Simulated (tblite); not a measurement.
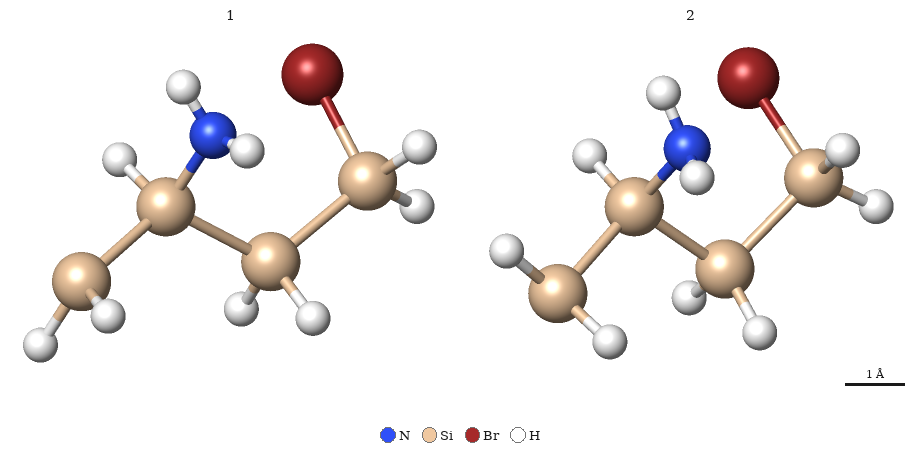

Two geometries of Si$_{4}$NH$_{9}$Br (multiplicity 2), drawn at one scale. One is the start of a relaxation, the other its converged end. A ball-and-stick model, seen from a free direction.

All numbers below come from tblite 0.8.0, GFN2-xTB geometry optimisation, gas phase. 

> Which of the two is the end point?

Structure 1 is the relaxed one. An H atom moves most after the best rigid fit: 2.20 Å. Largest moves by element: H 2.20 Å, Si 0.51 Å, Br 0.42 Å, N 0.34 Å. Some distances before and after: Si–Si 2.241 → 2.341 Å, Si–Si 2.236 → 2.318 Å, Si–Si 2.239 → 2.290 Å, N–Si 1.783 → 1.738 Å. Bond angles that change, for instance: Si–Si–Si 104.5° → 119.3°, Si–Si–H 106.1° → 118.4°, Si–Si–Si 109.6° → 121.6°. Among other motions, groups turn about Si–Si by about 110°, N–Si by about 20°. After 151 geometry steps the energy has fallen by 0.725 eV. The run took 1.4 s on 1 thread of Arm Neoverse V2, on a shared host.
